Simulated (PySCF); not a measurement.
# One shape, several levels: C2H4Cl2 (1,2-dichloroethane)

Aim: a comparison of 6 runs (HF/STO-3G, HF/3-21G, HF/6-31+G*, B3LYP/6-31G*, BLYP/6-31G*, MP2/3-21G) of C2H4Cl2 (1,2-dichloroethane). Input form: a Python script.

The results are computed with PySCF 2.14.0.

### Step 1. The molecule

C2H4Cl2 has 8 atoms, charge 0, and is taken as a singlet. SMILES: `ClCCCl`. The coordinates come from a PBE0-D4/def2-TZVP relaxation. This is one conformer, not always the lowest.

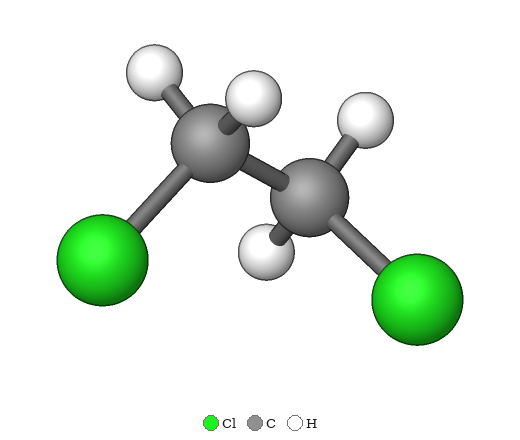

Viewed from a chosen angle; chlorine green, carbon grey, hydrogen white.

### Step 2. Energy and forces at HF/STO-3G (run 1)

calc.py reads:

```python
# ClCCCl
from pyscf import gto

mol = gto.Mole()
mol.atom = '''
Cl  -2.043530   0.146710  -0.469250
C   -0.462920   0.562090   0.226000
C    0.627600  -0.371560  -0.222240
Cl   0.432340  -2.010930   0.432390
H   -0.226170   1.575680  -0.101920
H   -0.570340   0.551100   1.309740
H    1.589520   0.001780   0.133100
H    0.653500  -0.454880  -1.307840
'''
mol.basis = 'sto-3g'
mol.verbose = 3
mol.max_memory = 1860
mol.build()

mf = mol.RHF()
mf.conv_tol = 1e-10
mf.kernel()
if not mf.converged:
    mf = mf.newton().run(mf.mo_coeff, mf.mo_occ)

e_tot = mf.e_tot
print('E(%s) = %.9f' % ('HF', e_tot))
grad = mf.nuc_grad_method().kernel()
dip = mf.dip_moment()
pop, q = mf.mulliken_pop()
```

The run is started by

```
OMP_NUM_THREADS=1 python calc.py
```

Standard output:

```text
converged SCF energy = -986.297547673914
E(HF) = -986.297547674
--------------- RHF gradients ---------------
         x                y                z
0 Cl     0.0213176263     0.0059549797     0.0095596886
1 C     0.0042621436    -0.0242670123    -0.0149159793
2 C    -0.0249137042     0.0003607118     0.0144411698
3 Cl     0.0029869567     0.0221720018    -0.0090059651
4 H    -0.0011290885    -0.0001747068    -0.0016227314
5 H    -0.0016675756    -0.0010427465    -0.0011168468
6 H    -0.0000442931    -0.0011789639     0.0015958052
7 H    -0.0008120654    -0.0018242639     0.0010648590
----------------------------------------------
Dipole moment(X, Y, Z, Debye):  2.20934,  2.55627,  0.05055
 ** Mulliken pop  **
pop of  0 Cl 1s           1.99997
pop of  0 Cl 2s           1.99893
pop of  0 Cl 3s           1.95616
pop of  0 Cl 2px          1.99080
pop of  0 Cl 2py          1.99923
pop of  0 Cl 2pz          1.99809
pop of  0 Cl 3px          1.38575
pop of  0 Cl 3py          1.95035
pop of  0 Cl 3pz          1.87379
pop of  1 C 1s            1.99235
pop of  1 C 2s            1.20882
pop of  1 C 2px           0.82760
pop of  1 C 2py           1.01156
pop of  1 C 2pz           1.02388
pop of  2 C 1s            1.99235
pop of  2 C 2s            1.20882
pop of  2 C 2px           1.01205
pop of  2 C 2py           0.82227
pop of  2 C 2pz           1.02872
pop of  3 Cl 1s           1.99997
pop of  3 Cl 2s           1.99893
pop of  3 Cl 3s           1.95616
pop of  3 Cl 2px          1.99970
pop of  3 Cl 2py          1.99013
pop of  3 Cl 2pz          1.99829
pop of  3 Cl 3px          1.98169
pop of  3 Cl 3py          1.34111
pop of  3 Cl 3pz          1.88708
pop of  4 H 1s            0.89422
pop of  5 H 1s            0.88852
pop of  6 H 1s            0.89422
pop of  7 H 1s            0.88851
 ** Mulliken atomic charges  **
charge of    0Cl =     -0.15307
charge of    1C =     -0.06420
charge of    2C =     -0.06420
charge of    3Cl =     -0.15306
charge of    4H =      0.10578
charge of    5H =      0.11148
charge of    6H =      0.10578
charge of    7H =      0.11149
```

Wall time 1.3 s (1 thread of Arm Neoverse V2, shared host); peak memory 0.12 GiB.

### Step 3. Energy and gradient at HF/3-21G (run 2)

calc.py reads:

```python
# ClCCCl
from pyscf import gto, scf

system = gto.M(
    atom='''
Cl    -3.861712     0.277242    -0.886754
C     -0.874792     1.062196     0.427078
C      1.185992    -0.702147    -0.419973
Cl     0.817004    -3.800107     0.817099
H     -0.427399     2.977604    -0.192601
H     -1.077786     1.041428     2.475050
H      3.003757     0.003364     0.251523
H      1.234936    -0.859599    -2.471459
''',
    unit='bohr',
    basis='3-21g',
    verbose=3,
    max_memory=1860,
    spin=0,
)

calc0 = scf.RHF(system)
calc0.conv_tol = 1e-10
calc0.kernel()
if not calc0.converged:
    calc0 = calc0.newton().run(calc0.mo_coeff, calc0.mo_occ)

e_final = calc0.e_tot
print('E(%s) = %.9f' % ('HF', e_final))
grad = calc0.nuc_grad_method().kernel()
dip = calc0.dip_moment()
pop, q = calc0.mulliken_pop()
```

The run is started by

```
OMP_NUM_THREADS=1 python calc.py
```

Standard output:

```text
converged SCF energy = -992.215959049781
E(HF) = -992.215959050
--------------- RHF gradients ---------------
         x                y                z
0 Cl     0.0365909451     0.0096434235     0.0166081323
1 C    -0.0332243824    -0.0224250190    -0.0253913293
2 C    -0.0178595983    -0.0366904212     0.0242204169
3 Cl     0.0045580947     0.0379714484    -0.0156683781
4 H     0.0023668217     0.0086101939    -0.0027302002
5 H    -0.0009608751     0.0000933333     0.0092091073
6 H     0.0081177217     0.0035244630     0.0029699798
7 H     0.0004112725    -0.0007274219    -0.0092177287
----------------------------------------------
Dipole moment(X, Y, Z, Debye):  2.31650,  2.68025,  0.05300
 ** Mulliken pop  **
pop of  0 Cl 1s           1.99867
pop of  0 Cl 2s           1.96075
pop of  0 Cl 3s           1.12819
pop of  0 Cl 4s           0.84993
pop of  0 Cl 2px          1.96363
pop of  0 Cl 2py          1.97152
pop of  0 Cl 2pz          1.97046
pop of  0 Cl 3px          0.86299
pop of  0 Cl 3py          1.09318
pop of  0 Cl 3pz          1.05846
pop of  0 Cl 4px          0.45254
pop of  0 Cl 4py          0.85656
pop of  0 Cl 4pz          0.80227
pop of  1 C 1s            1.98899
pop of  1 C 2s            0.34682
pop of  1 C 3s            1.19996
pop of  1 C 2px           0.44094
pop of  1 C 2py           0.56916
pop of  1 C 2pz           0.56599
pop of  1 C 3px           0.39284
pop of  1 C 3py           0.51519
pop of  1 C 3pz           0.59339
pop of  2 C 1s            1.98899
pop of  2 C 2s            0.34682
pop of  2 C 3s            1.19996
pop of  2 C 2px           0.57488
pop of  2 C 2py           0.43168
pop of  2 C 2pz           0.56953
pop of  2 C 3px           0.48989
pop of  2 C 3py           0.41498
pop of  2 C 3pz           0.59655
pop of  3 Cl 1s           1.99867
pop of  3 Cl 2s           1.96075
pop of  3 Cl 3s           1.12819
pop of  3 Cl 4s           0.84993
pop of  3 Cl 2px          1.97191
pop of  3 Cl 2py          1.96306
pop of  3 Cl 2pz          1.97065
pop of  3 Cl 3px          1.10578
pop of  3 Cl 3py          0.84484
pop of  3 Cl 3pz          1.06402
pop of  3 Cl 4px          0.88046
pop of  3 Cl 4py          0.41878
pop of  3 Cl 4pz          0.81212
pop of  4 H 1s            0.46344
pop of  4 H 2s            0.24969
pop of  5 H 1s            0.46349
pop of  5 H 2s            0.24094
pop of  6 H 1s            0.46344
pop of  6 H 2s            0.24968
pop of  7 H 1s            0.46349
pop of  7 H 2s            0.24094
 ** Mulliken atomic charges  **
charge of    0Cl =      0.03084
charge of    1C =     -0.61328
charge of    2C =     -0.61329
charge of    3Cl =      0.03085
charge of    4H =      0.28687
charge of    5H =      0.29556
charge of    6H =      0.28687
charge of    7H =      0.29557
```

Run time: 1.4 s. Hardware: 1 thread of Arm Neoverse V2, shared host; peak memory 0.12 GiB.

### Step 4. Energy and forces at HF/6-31+G(d) (spherical functions) (run 3)

job.py reads:

```python
# ClCCCl
from pyscf import gto

mol = gto.Mole()
mol.atom = '''
Cl    -3.861712     0.277242    -0.886754
C     -0.874792     1.062196     0.427078
C      1.185992    -0.702147    -0.419973
Cl     0.817004    -3.800107     0.817099
H     -0.427399     2.977604    -0.192601
H     -1.077786     1.041428     2.475050
H      3.003757     0.003364     0.251523
H      1.234936    -0.859599    -2.471459
'''
mol.verbose = 4
mol.charge = 0
mol.max_memory = 1860
mol.basis = '6-31+g*'
mol.unit = 'bohr'
mol.build()

mf = mol.RHF()
mf.conv_tol = 1e-10
mf.kernel()
if not mf.converged:
    mf = mf.newton().run(mf.mo_coeff, mf.mo_occ)

energy = mf.e_tot
print('Final energy', energy)
grad = mf.nuc_grad_method().kernel()
mf.analyze()
```

The run is started by

```
OMP_NUM_THREADS=1 python job.py
```

Standard output:

```text
PySCF version 2.14.0

[... 87 lines left out ...]
MO #4   energy= -11.311703369038   occ= 2
[... 11 lines left out ...]
MO #16  energy= -0.847935675111616 occ= 2
[... 11 lines left out ...]
MO #28  energy= 0.0907045853463218 occ= 0
[... 11 lines left out ...]
MO #40  energy= 0.237932322729627  occ= 0
[... 11 lines left out ...]
MO #52  energy= 0.779013367891518  occ= 0
[... 11 lines left out ...]
MO #64  energy= 1.13240679433335   occ= 0
[... 11 lines left out ...]
MO #76  energy= 1.4264882514762    occ= 0
[... 11 lines left out ...]
MO #88  energy= 2.92763365049559   occ= 0
[... 99 lines left out ...]
Dipole moment(X, Y, Z, Debye):  2.07000,  2.39503,  0.04736
```

It took 9 s on 1 thread of Arm Neoverse V2, shared host; peak memory 0.18 GiB.

Runs 4 to 5 aren't shown in full; the table further down has their settings and results.

### Step 5. Energy and gradient at MP2/3-21G (run 6)

mol.xyz reads:

```xyz
8

Cl    -2.043530     0.146710    -0.469250
C     -0.462920     0.562090     0.226000
C      0.627600    -0.371560    -0.222240
Cl     0.432340    -2.010930     0.432390
H     -0.226170     1.575680    -0.101920
H     -0.570340     0.551100     1.309740
H      1.589520     0.001780     0.133100
H      0.653500    -0.454880    -1.307840
```

calc.py reads:

```python
from pyscf import gto, mp

mol = gto.M(
    atom='mol.xyz',
    max_memory=1860,
    basis='3-21g',
    verbose=4,
    spin=0,
)

mf = mol.RHF()
mf.conv_tol = 1e-10
mf.kernel()
if not mf.converged:
    mf = mf.newton().run(mf.mo_coeff, mf.mo_occ)

pt = mp.MP2(mf, frozen=12).run()
energy = pt.e_tot
print(f'total energy: {energy:.8f} hartree')
grad = pt.nuc_grad_method().kernel()
dip = mf.dip_moment()
pop, q = mf.mulliken_pop()
```

The run is started by

```
OMP_NUM_THREADS=1 python calc.py
```

Standard output:

```text
PySCF version 2.14.0

[... 60 lines left out ...]
converged SCF energy = -992.215959059753
[... 8 lines left out ...]
total energy: -992.48902594 hartree
[... 8 lines left out ...]
Dipole moment(X, Y, Z, Debye):  2.31650,  2.68025,  0.05300
[... 61 lines left out ...]
charge of    7H =      0.29557
```

Wall time 2 s (1 thread of Arm Neoverse V2, shared host); peak memory 0.19 GiB.

### Step 6. All runs side by side

```tsv
run	level	integration grid	frozen core orbitals	energy (Eh)	dipole moment (D) of the reference	HOMO energy (eV)	LUMO energy (eV)	wall time
1	HF/STO-3G	–	–	-986.297548	3.38	-10.48	9.22	1.3 s
2	HF/3-21G	–	–	-992.215959	3.54	-11.94	4.91	1.4 s
3	HF/6-31+G* (spherical functions)	–	–	-997.025736	3.17	-11.90	1.90	9 s
4	B3LYP/6-31G* (spherical functions)	5	–	-999.007184	2.84	-8.10	0.45	22 s
5	BLYP/6-31G* (spherical functions)	5	–	-998.914112	2.75	-6.74	-0.26	22 s
6	MP2/3-21G	–	12	-992.489026	3.54	-11.94	4.91	2 s
```

### Step 7. Summary of results

```
                                           quantity          value
                                run 6: total energy  -992.48903 Eh
        run 6: dipole moment (Hartree–Fock density)         3.54 D
         run 6: HOMO energy (Hartree–Fock orbitals)      -11.94 eV
         run 6: LUMO energy (Hartree–Fock orbitals)        4.91 eV
       run 6: HOMO–LUMO gap (Hartree–Fock orbitals)       16.85 eV
run 6: correlation energy (12 core orbitals frozen)     -273.1 mEh
                    run 6: largest force on an atom     2.528 eV/Å
```

Over runs 1, 2, 3, 4, 5 the dipole moment (its size) runs from 2.75 D (BLYP/6-31G*) to 3.54 D (HF/3-21G). The two ends differ in method and basis. Over runs 1, 2, 3, 4, 5 the HOMO–LUMO gap runs from 6.48 eV (BLYP/6-31G*) to 19.70 eV (HF/STO-3G). Totals of different functionals can't be ranked against each other. In run 1 the basis is minimal, so the values are rough. All runs together took 57 s, the longest 22 s.
